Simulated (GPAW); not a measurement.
# Ga chain with one S atom in line: one junction, four ways to compute it

The conductance of a Ga chain with one S atom in line at zero bias, for electrons of each energy, on one geometry (GPAW), by PBE and DZP basis; PBE and SZP basis; PBE and SZ basis; revPBE and DZP basis. SZ, SZP and DZP are atomic-orbital bases of growing size. The atoms stand where they were built, without relaxation. Both spins are treated alike.

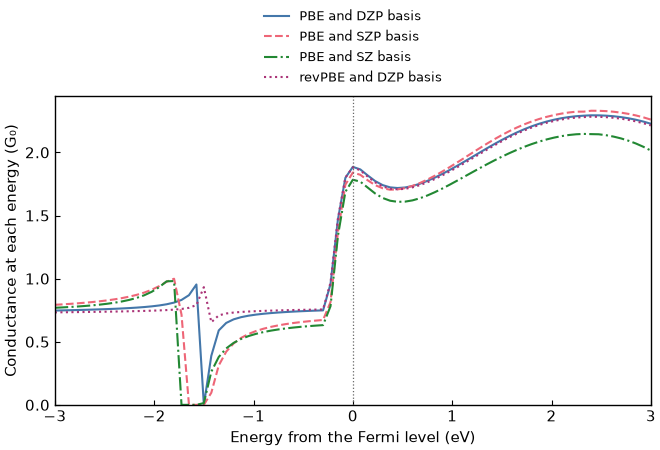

| run | conductance at the Fermi level (G₀ = 2e²/h) |
| --- | --- |
| PBE and DZP basis | 1.89 |
| PBE and SZP basis | 1.84 |
| PBE and SZ basis | 1.78 |
| revPBE and DZP basis | 1.88 |

At the Fermi level the conductances lie within 6 % of each other. The largest difference from the first one anywhere in the window is 0.95 G₀. Peaks and dips narrower than the step between energies can be missed or misdrawn.

Wall times in the study that this comes from, which may hold more runs than are used here (GPAW, transmission, Ga10S, 11 atoms, k-mesh 1×1×3, transverse mesh 1×1), all on 1 thread of Arm Neoverse V2, shared host:

| level | basis | wall time |
| --- | --- | --- |
| PBE, LCAO | dzp | 30 s |
| PBE, LCAO | szp(dzp) | 26 s |
| PBE, LCAO | sz(dzp) | 19 s |
| revPBE, LCAO | dzp | 29 s |
